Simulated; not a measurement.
# CH5BFN: nudged elastic band

The run: nudged elastic band of CH5BFN, SMILES BNCF. Method and program: RKS PBE-D4/6-31G*.

It belongs to a series of runs on one base structure; here: band between the two ends. Figures and captions count atoms from 1; the log counts them from 0 in places.

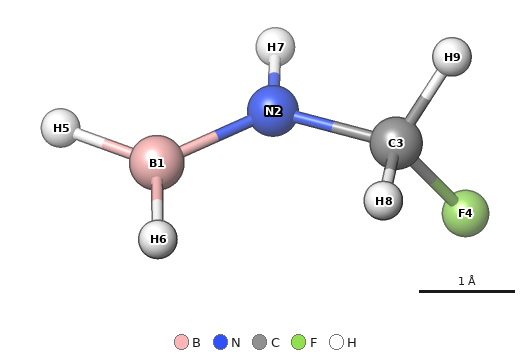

**Figure 1.** The input geometry (ball-and-stick view, seen at a tilt; atoms are numbered from 1 in the order of the input).

The input:
```yaml
crystal:
  periodic: [false, false, false]
  atoms:
    - { symbol: B, position_ang: [-0.360762, 1.148078, -0.761207] }
    - { symbol: "N", position_ang: [0.474986, 0.220753, -0.119976] }
    - { symbol: C, position_ang: [0.047515, -0.903195, 0.662817] }
    - { symbol: F, position_ang: [0.281956, -2.103921, -0.009575] }
    - { symbol: H, position_ang: [0.142541, 2.031509, -1.407064] }
    - { symbol: H, position_ang: [-1.553486, 1.032095, -0.624508] }
    - { symbol: H, position_ang: [1.489526, 0.282012, -0.229902] }
    - { symbol: H, position_ang: [-1.034116, -0.801323, 0.852527] }
    - { symbol: H, position_ang: [0.600341, -0.952308, 1.619688] }
basis:
  gaussian: { orbitals: "6-31G*" }
hamiltonian:
  xc: pbe
  dispersion: d4
neb:
  order_check: false
  images: 5
  f_tol: 0.05
  max_iterations: 60
  initial_path: idpp
  final_atoms:
    - { symbol: B, position_ang: [-0.13813847, 1.23871304, -0.6916928] }
    - { symbol: "N", position_ang: [-0.34786746, -0.11317866, -0.3783124] }
    - { symbol: C, position_ang: [0.23562382, -0.82683138, 0.72155131] }
    - { symbol: F, position_ang: [1.20040036, -1.73385678, 0.27947598] }
    - { symbol: H, position_ang: [0.56504433, 1.89106953, 0.03951607] }
    - { symbol: H, position_ang: [-0.68046644, 1.69894169, -1.66347526] }
    - { symbol: H, position_ang: [-0.92512678, -0.69863074, -0.9859293] }
    - { symbol: H, position_ang: [-0.53174935, -1.40801706, 1.26648319] }
    - { symbol: H, position_ang: [0.710781, -0.09450964, 1.3951832] }
```

Run as:
```bash
dft run input.yaml --threads 1 --pin off --max-ram 2048MiB --backend cpu --events-out ev --progress --plain --runs-dir out
```

The program's output:
```
Engine: dft, aarch64-unknown-linux-gnu
Functional definition: PBE
  parameter kappa = 0.804
  parameter beta = 0.06672455060314922
  exchange = pbe_x(kappa = kappa, mu = beta*pi^2/3)
  correlation = pbe_c(beta = beta)
840 factors; their error is unknown
mean field evaluation 1: about -5989.7280 eV, gradient 5.0e1 eV
mean field evaluation 2: about -5977.8153 eV, gradient 8.6e1 eV
mean field evaluation 4: about -5994.8931 eV, gradient 4.0e0 eV
mean field evaluation 8: about -5994.8610 eV, gradient 3.2e-1 eV
mean field evaluation 16: about -5994.8612 eV, gradient 6.7e-6 eV
mean field -5994.86115908 eV, -220.3070841333 hartree, gradient 6.7e-6 eV, S^2 0.000000; 0 other end points of the search recorded, 0 dependent functions left out
the calculation of the forces begins
reference -5994.86118108 eV, -220.3070849417 hartree; 16, 16 occupied and 54, 54 virtual orbitals, 840 factors
840 factors; their error is unknown
mean field evaluation 32: about -5994.8612 eV, gradient 1.1e-4 eV
mean field -5994.86116878 eV, -220.3070844897 hartree, gradient 6.3e-6 eV, S^2 0.000000; 0 other end points of the search recorded, 0 dependent functions left out
[... from here on the field's lines of each further geometry are left out, up to the last ...]
NEB iter   1: max|band force component| = 2.180e0 eV/Å  barrier→ = 2.0891 eV  barrier← = 2.0891 eV  Δτ_max = 0.1974 Å  (182 SCF iters)
NEB iter   2: max|band force component| = 6.705e-1 eV/Å  barrier→ = 1.9385 eV  barrier← = 1.9385 eV  Δτ_max = 0.1275 Å  (138 SCF iters)
NEB iter   3: max|band force component| = 1.461e0 eV/Å  barrier→ = 2.0324 eV  barrier← = 2.0324 eV  Δτ_max = 0.0674 Å  (140 SCF iters)
NEB iter   4: max|band force component| = 3.083e-1 eV/Å  barrier→ = 1.9169 eV  barrier← = 1.9169 eV  CI = image 3  Δτ_max = 0.0276 Å  (143 SCF iters)
NEB iter   5: max|band force component| = 1.278e-1 eV/Å  barrier→ = 1.9098 eV  barrier← = 1.9098 eV  CI = image 3  Δτ_max = 0.0097 Å  (148 SCF iters)
NEB iter   6: max|band force component| = 1.072e-1 eV/Å  barrier→ = 1.9089 eV  barrier← = 1.9089 eV  CI = image 3  Δτ_max = 0.0288 Å  (149 SCF iters)
NEB iter   7: max|band force component| = 7.305e-2 eV/Å  barrier→ = 1.9067 eV  barrier← = 1.9067 eV  CI = image 3  Δτ_max = 0.0406 Å  (146 SCF iters)
NEB iter   8: max|band force component| = 2.153e-1 eV/Å  barrier→ = 1.8992 eV  barrier← = 1.8992 eV  CI = image 3  Δτ_max = 0.0201 Å  (148 SCF iters)
NEB iter   9: max|band force component| = 2.846e-1 eV/Å  barrier→ = 1.8900 eV  barrier← = 1.8900 eV  CI = image 3  Δτ_max = 0.0402 Å  (148 SCF iters)
NEB iter  10: max|band force component| = 4.193e-1 eV/Å  barrier→ = 1.8640 eV  barrier← = 1.8640 eV  CI = image 3  Δτ_max = 0.0427 Å  (145 SCF iters)
NEB iter  11: max|band force component| = 5.178e-1 eV/Å  barrier→ = 1.8324 eV  barrier← = 1.8324 eV  CI = image 3  Δτ_max = 0.0812 Å  (143 SCF iters)
NEB iter  12: max|band force component| = 5.243e-1 eV/Å  barrier→ = 1.7851 eV  barrier← = 1.7851 eV  CI = image 3  Δτ_max = 0.0805 Å  (141 SCF iters)
NEB iter  13: max|band force component| = 5.917e-1 eV/Å  barrier→ = 1.7083 eV  barrier← = 1.7083 eV  CI = image 3  Δτ_max = 0.0406 Å  (138 SCF iters)
NEB iter  14: max|band force component| = 5.073e-1 eV/Å  barrier→ = 1.6779 eV  barrier← = 1.6779 eV  CI = image 3  Δτ_max = 0.0815 Å  (146 SCF iters)
NEB iter  15: max|band force component| = 2.916e-1 eV/Å  barrier→ = 1.6323 eV  barrier← = 1.6323 eV  CI = image 3  Δτ_max = 0.1320 Å  (142 SCF iters)
NEB iter  16: max|band force component| = 1.375e-1 eV/Å  barrier→ = 1.6172 eV  barrier← = 1.6172 eV  CI = image 3  Δτ_max = 0.0347 Å  (140 SCF iters)
NEB iter  17: max|band force component| = 7.961e-2 eV/Å  barrier→ = 1.6146 eV  barrier← = 1.6146 eV  CI = image 3  Δτ_max = 0.0367 Å  (146 SCF iters)
NEB iter  18: max|band force component| = 6.694e-2 eV/Å  barrier→ = 1.6131 eV  barrier← = 1.6131 eV  CI = image 3  Δτ_max = 0.0628 Å  (147 SCF iters)
NEB iter  19: max|band force component| = 7.286e-2 eV/Å  barrier→ = 1.6113 eV  barrier← = 1.6113 eV  CI = image 3  Δτ_max = 0.0314 Å  (146 SCF iters)
NEB iter  20: max|band force component| = 2.149e-1 eV/Å  barrier→ = 1.6125 eV  barrier← = 1.6125 eV  CI = image 3  Δτ_max = 0.0157 Å  (146 SCF iters)
NEB iter  21: max|band force component| = 1.273e-1 eV/Å  barrier→ = 1.6102 eV  barrier← = 1.6102 eV  CI = image 3  Δτ_max = 0.0314 Å  (149 SCF iters)
NEB iter  22: max|band force component| = 6.961e-2 eV/Å  barrier→ = 1.6080 eV  barrier← = 1.6080 eV  CI = image 3  Δτ_max = 0.0628 Å  (146 SCF iters)
NEB iter  23: max|band force component| = 6.010e-2 eV/Å  barrier→ = 1.6066 eV  barrier← = 1.6066 eV  CI = image 3  Δτ_max = 0.0627 Å  (145 SCF iters)
NEB iter  24: max|band force component| = 6.157e-2 eV/Å  barrier→ = 1.6058 eV  barrier← = 1.6058 eV  CI = image 3  Δτ_max = 0.0314 Å  (146 SCF iters)
NEB iter  25: max|band force component| = 5.659e-2 eV/Å  barrier→ = 1.6049 eV  barrier← = 1.6049 eV  CI = image 3  Δτ_max = 0.0314 Å  (147 SCF iters)
NEB iter  26: max|band force component| = 4.587e-2 eV/Å  barrier→ = 1.6040 eV  barrier← = 1.6040 eV  CI = image 3  Δτ_max = 0.0270 Å  (148 SCF iters)
NEB iter  27: max|band force component| = 6.841e-2 eV/Å  barrier→ = 1.6030 eV  barrier← = 1.6030 eV  CI = image 3  Δτ_max = 0.0314 Å  (29 SCF iters)
NEB iter  28: max|band force component| = 9.108e-2 eV/Å  barrier→ = 1.6020 eV  barrier← = 1.6020 eV  CI = image 3  Δτ_max = 0.0627 Å  (146 SCF iters)
NEB iter  29: max|band force component| = 1.929e-1 eV/Å  barrier→ = 1.6027 eV  barrier← = 1.6027 eV  CI = image 3  Δτ_max = 0.0314 Å  (143 SCF iters)
NEB iter  30: max|band force component| = 2.408e-1 eV/Å  barrier→ = 1.5994 eV  barrier← = 1.5994 eV  CI = image 3  Δτ_max = 0.0157 Å  (143 SCF iters)
NEB iter  31: max|band force component| = 1.070e-1 eV/Å  barrier→ = 1.5985 eV  barrier← = 1.5985 eV  CI = image 3  Δτ_max = 0.0314 Å  (148 SCF iters)
NEB iter  32: max|band force component| = 1.080e-1 eV/Å  barrier→ = 1.5970 eV  barrier← = 1.5970 eV  CI = image 3  Δτ_max = 0.0627 Å  (146 SCF iters)
NEB iter  33: max|band force component| = 1.012e-1 eV/Å  barrier→ = 1.5951 eV  barrier← = 1.5951 eV  CI = image 3  Δτ_max = 0.1252 Å  (144 SCF iters)
NEB iter  34: max|band force component| = 8.469e-2 eV/Å  barrier→ = 1.5929 eV  barrier← = 1.5929 eV  CI = image 3  Δτ_max = 0.1988 Å  (143 SCF iters)
NEB iter  35: max|band force component| = 1.171e-1 eV/Å  barrier→ = 1.5903 eV  barrier← = 1.5902 eV  CI = image 3  Δτ_max = 0.0999 Å  (140 SCF iters)
NEB iter  36: max|band force component| = 7.639e-2 eV/Å  barrier→ = 1.5867 eV  barrier← = 1.5867 eV  CI = image 3  Δτ_max = 0.0998 Å  (140 SCF iters)
NEB iter  37: max|band force component| = 2.667e-1 eV/Å  barrier→ = 1.5836 eV  barrier← = 1.5836 eV  CI = image 3  Δτ_max = 0.0501 Å  (139 SCF iters)
NEB iter  38: max|band force component| = 2.668e-1 eV/Å  barrier→ = 1.5862 eV  barrier← = 1.5862 eV  CI = image 3  Δτ_max = 0.0250 Å  (143 SCF iters)
NEB iter  39: max|band force component| = 1.005e-1 eV/Å  barrier→ = 1.5829 eV  barrier← = 1.5829 eV  CI = image 3  Δτ_max = 0.0192 Å  (144 SCF iters)
the calculation of the forces begins
reference -5994.68273499 eV, -220.3005271688 hartree; 16, 16 occupied and 54, 54 virtual orbitals, 840 factors
840 factors; their error is unknown
mean field evaluation 1568: about -5993.3430 eV, gradient 2.9e-1 eV
mean field -5993.27927319 eV, -220.2489508991 hartree, gradient 2.5e-5 eV, S^2 0.000000; 1 other end points of the search recorded, 0 dependent functions left out
the calculation of the forces begins
reference -5993.27929591 eV, -220.2489517340 hartree; 16, 16 occupied and 54, 54 virtual orbitals, 840 factors
NEB iter  40: max|band force component| = 2.448e-2 eV/Å  barrier→ = 1.5820 eV  barrier← = 1.5820 eV  CI = image 3  Δτ_max = 0.0000 Å  (385 SCF iters)
```

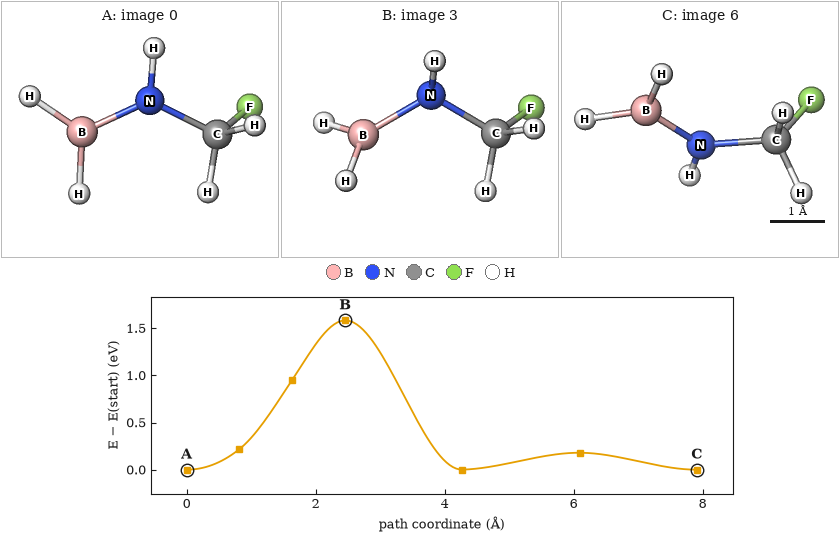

**Figure 2.** Images of the last band (counted from 0; ball-and-stick, seen at a tilt) above the energy along the path; the line is a cubic interpolation that uses the forces. The highest image is number 3, 1.582 eV above the start and 1.582 eV above the end (the climbing image); start and end have the same energy. The path is 7.91 Å long. The band converged in 40 iterations.

```
Total energy: -5993.39546458 eV, -220.2532208539 hartree
Atom 0 at    -0.534353     1.103335    -0.679919 Å, force     0.012159    -0.006493    -0.004233 eV/Å
Atom 1 at     0.356646    -0.062590    -0.548654 Å, force    -0.014836     0.009732     0.013946 eV/Å
Atom 2 at     0.249240    -0.843273     0.644324 Å, force     0.009206    -0.002408    -0.007302 eV/Å
Atom 3 at    -0.250821    -2.132482     0.384898 Å, force    -0.004624    -0.004593    -0.000235 eV/Å
Atom 4 at    -0.373325     2.097784     0.003966 Å, force    -0.000916     0.003240    -0.002772 eV/Å
Atom 5 at    -1.461837     1.083782    -1.458833 Å, force    -0.002501    -0.000945     0.000471 eV/Å
Atom 6 at     1.319134     0.060437    -0.866162 Å, force    -0.000969     0.001069     0.002724 eV/Å
Atom 7 at    -0.448806    -0.379869     1.371038 Å, force     0.001316    -0.000329    -0.003224 eV/Å
Atom 8 at     1.232621    -0.973425     1.132142 Å, force     0.001164     0.000727     0.000624 eV/Å
Dipole moment:     0.349545     0.330475     0.091019 e Å
this run last wrote the band of iteration 40 to [file]; this run last wrote the band within `neb.f_tol` of iteration 26 to [file]
```

The last band as extended XYZ (Å, eV, eV/Å):
```
9
Properties=species:S:1:pos:R:3:forces:R:3 image=0 energy=-5994.97742
B    -0.3608    1.1481   -0.7612   -0.0025   0.0060  -0.0031
N     0.4750    0.2208   -0.1200   -0.0026   0.0037   0.0000
C     0.0475   -0.9032    0.6628   -0.0019   0.0009   0.0023
F     0.2820   -2.1039   -0.0096    0.0003  -0.0048  -0.0014
H     0.1425    2.0315   -1.4071    0.0013  -0.0013   0.0011
H    -1.5535    1.0321   -0.6245    0.0022  -0.0031   0.0020
H     1.4895    0.2820   -0.2299   -0.0001  -0.0026  -0.0001
H    -1.0341   -0.8013    0.8525    0.0018   0.0001  -0.0028
H     0.6003   -0.9523    1.6197    0.0015   0.0011   0.0020
9
Properties=species:S:1:pos:R:3:forces:R:3 image=1 energy=-5994.75875
B    -0.3874    1.1209   -0.7875    0.0092   0.0134   0.0104
N     0.4758    0.1618   -0.2206   -0.0200   0.0970   0.1266
C     0.0849   -0.9098    0.6592    0.0104  -0.0138   0.0082
F    -0.1024   -2.1379    0.0305    0.0846   0.0317  -0.1578
H     0.0634    2.1989   -1.0688    0.1389  -0.0344  -0.3952
H    -1.5534    0.8663   -0.9445   -0.0903   0.0055   0.3213
H     1.4835    0.3187   -0.2600    0.0025   0.0594   0.0870
H    -0.8570   -0.6296    1.1585   -0.0744  -0.1040  -0.0535
H     0.8811   -1.0354    1.4160   -0.0609  -0.0548   0.0530
9
Properties=species:S:1:pos:R:3:forces:R:3 image=2 energy=-5994.02351
B    -0.4550    1.1170   -0.7388    0.0356   0.0258  -0.0235
N     0.4361    0.0316   -0.4335    0.0207   0.1228   0.1278
C     0.1525   -0.9005    0.6322   -0.0382  -0.0900  -0.0517
F    -0.2430   -2.1718    0.2250    0.0355  -0.0516  -0.1930
H    -0.1226    2.2503   -0.4975    0.3499   0.2000  -0.6144
H    -1.5494    0.9154   -1.1988   -0.2835  -0.2029   0.5142
H     1.4348    0.2148   -0.5263    0.0600   0.2070   0.3004
H    -0.6407   -0.4965    1.2871   -0.1025  -0.1556  -0.0607
H     1.0758   -1.0066    1.2336   -0.0777  -0.0554   0.0009
9
Properties=species:S:1:pos:R:3:forces:R:3 image=3 energy=-5993.39544
B    -0.5344    1.1033   -0.6799    0.0122  -0.0065  -0.0042
N     0.3566   -0.0626   -0.5487   -0.0148   0.0097   0.0139
C     0.2492   -0.8433    0.6443    0.0092  -0.0024  -0.0073
F    -0.2508   -2.1325    0.3849   -0.0046  -0.0046  -0.0002
H    -0.3733    2.0978    0.0040   -0.0009   0.0032  -0.0028
H    -1.4618    1.0838   -1.4588   -0.0025  -0.0009   0.0005
H     1.3191    0.0604   -0.8662   -0.0010   0.0011   0.0027
H    -0.4488   -0.3799    1.3710    0.0013  -0.0003  -0.0032
H     1.2326   -0.9734    1.1321    0.0012   0.0007   0.0006
9
Properties=species:S:1:pos:R:3:forces:R:3 image=4 energy=-5994.97682
B    -0.5917    1.1141   -0.6593    0.0039  -0.0038  -0.0008
N     0.2331   -0.0076   -0.4814    0.0010   0.0096  -0.0141
C     0.3820   -0.7660    0.7273   -0.0027  -0.0075  -0.0024
F    -0.1999   -2.0292    0.6072   -0.0023   0.0037  -0.0006
H    -1.2400    1.4998    0.2824    0.0189   0.0129  -0.0077
H    -0.6047    1.6552   -1.7359   -0.0256  -0.0135   0.0082
H     0.7729   -0.3770   -1.2672    0.0150   0.0088   0.0124
H    -0.1144   -0.2147    1.5434   -0.0044  -0.0069   0.0025
H     1.4511   -0.9209    0.9663   -0.0038  -0.0033   0.0024
9
Properties=species:S:1:pos:R:3:forces:R:3 image=5 energy=-5994.79782
B    -0.4072    1.2345   -0.6347    0.0029   0.0017  -0.0014
N    -0.0202   -0.1015   -0.5034   -0.0024  -0.0024   0.0048
C     0.3143   -0.7965    0.7322   -0.0025   0.0006  -0.0042
F     0.6455   -2.1053    0.4200    0.0018  -0.0018   0.0013
H    -0.4813    1.9154    0.3599    0.0011   0.0003  -0.0004
H    -0.6521    1.6585   -1.7348   -0.0016  -0.0004   0.0000
H     0.0563   -0.7234   -1.3106    0.0013   0.0022  -0.0007
H    -0.5480   -0.8063    1.4250    0.0006  -0.0010   0.0008
H     1.1811   -0.3217    1.2291   -0.0010   0.0010  -0.0003
9
Properties=species:S:1:pos:R:3:forces:R:3 image=6 energy=-5994.97742
B    -0.2006    1.2078   -0.7295   -0.0015  -0.0013   0.0065
N    -0.4190   -0.1091   -0.2961    0.0069  -0.0015  -0.0004
C     0.3259   -0.8007    0.7169   -0.0103  -0.0011  -0.0074
F     1.1367   -1.7910    0.1593    0.0028   0.0007  -0.0034
H     0.6647    1.8501   -0.1879    0.0007  -0.0017  -0.0011
H    -0.8943    1.6509   -1.6086   -0.0018  -0.0002  -0.0043
H    -1.1335   -0.6866   -0.7447   -0.0001   0.0030  -0.0021
H    -0.3524   -1.3009    1.4333    0.0021   0.0019   0.0076
H     0.9610   -0.0667    1.2401    0.0014   0.0001   0.0046
```

Key numbers:

- outcome: converged
- highest image above the start: 1.582 eV
- highest image above the end: 1.582 eV
- hardware: 1 thread of Arm Neoverse V1, 24 GiB of memory available, shared host
- wall time: 5.7 min
- peak memory: 0.24 GiB

Notes:

Whether the highest image is a saddle point, and of what order, was not checked.
